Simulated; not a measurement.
# Which axis? Three views of HgTe

HgTe in the hexagonal space group P6₃/mmc, a = 4.835 Å and c = 6.667 Å. This is the relaxed structure, by PBEsol.

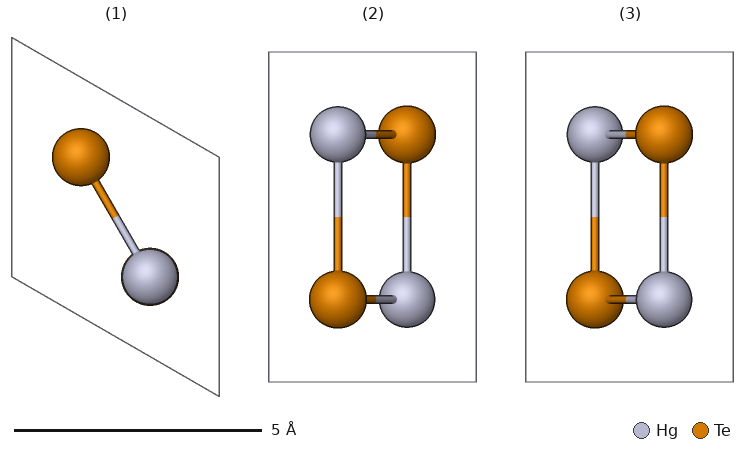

## Exercises

1. Which panel looks down c?

## Answers

1. Panel (1). Down c the outline of a hexagonal cell is a rhombus with angles of 60° and 120°, 4.83 Å on a side. The other two show rectangles of 4.19 by 6.67 Å, since a and b make an angle of 120° and so one of them is seen foreshortened.

Atoms that lie behind one another merge in such a view: the 4 balls drawn show at 4 places down a, 4 places down b and 2 places down c.

This arrangement was built for the calculation; it isn't taken from a measured crystal.

Measured cost: 2.2 min on 2 threads of Arm Neoverse V2, shared host (cell relaxation, PBEsol, HgTe, 4 atoms, k-mesh 12×12×6, cutoff 420 eV).
